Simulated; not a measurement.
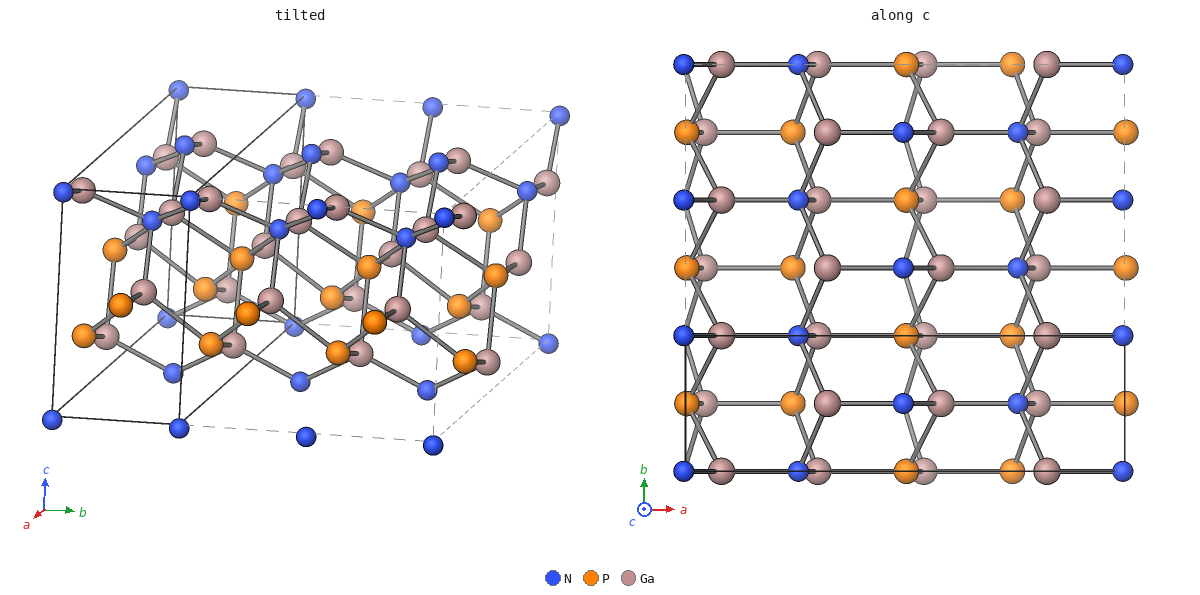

A ball-and-stick rendering, viewed slightly off an axis and along the c axis. A block of 1×3×1 cells is shown, with one conventional unit cell in solid outline.

Ga₂PN, space group Cm (No. 8), a = 11.61 Å, b = 3.52 Å, c = 6.11 Å, α = 90.00°, β = 100.67°, γ = 90.00°.

Computed with difference of finished runs, DFT, PBE0, plane waves, PAW. Settings: cutoff 420 eV.

> Is it conducting or gapped at this level?

A semiconductor at this level, with a gap of 1.82 eV.

Its origin is a structure type filled with these elements by a generator (whether the compound takes this form wasn't checked). Earlier steps of the study, as a rule a relaxation of our own, may have changed the cell and positions, so they can lie some per cent off the listed ones. The program was used for an electronic-structure calculation on it.
